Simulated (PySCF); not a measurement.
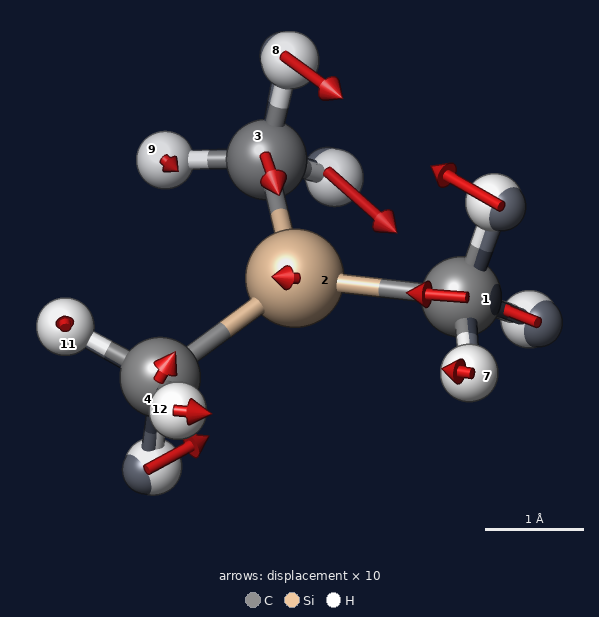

A relaxation of C3H9Si (charge +1). The starting structure is drawn faded, the final one solid; red arrows show the displacements, magnified 10 times. The two geometries are superimposed by the best rigid fit.

The picture is a ball-and-stick view, seen from a free direction.

The start comes from GFN2-xTB.

Method: PBE0-D3(BJ)/def2-SVP geometry optimisation, gas phase in PySCF 2.14.0, density-fitted response routines. 

Q: Which element moves most?

A: Hydrogen: up to 0.12 Å, against 0.07 Å for carbon.

Q: Describe the change and its energy.

A: The atom that moves furthest after the best rigid fit is an H atom (0.12 Å). Largest moves by element: H 0.12 Å, C 0.07 Å, Si 0.03 Å. Among the contacts that change: C–Si 1.879 → 1.827 Å, C–H 1.090 → 1.106 Å. Among the angles between lasting bonds that change: Si–C–H 111.1° → 107.4°, H–C–H 107.7° → 110.6°, H–C–H 107.5° → 109.6°. The energy falls by 12.6 kJ/mol in 4 geometry steps. The largest force component goes from 1.1 to 0.018 eV/Å. The run took roughly 27 core-seconds on a shared host.
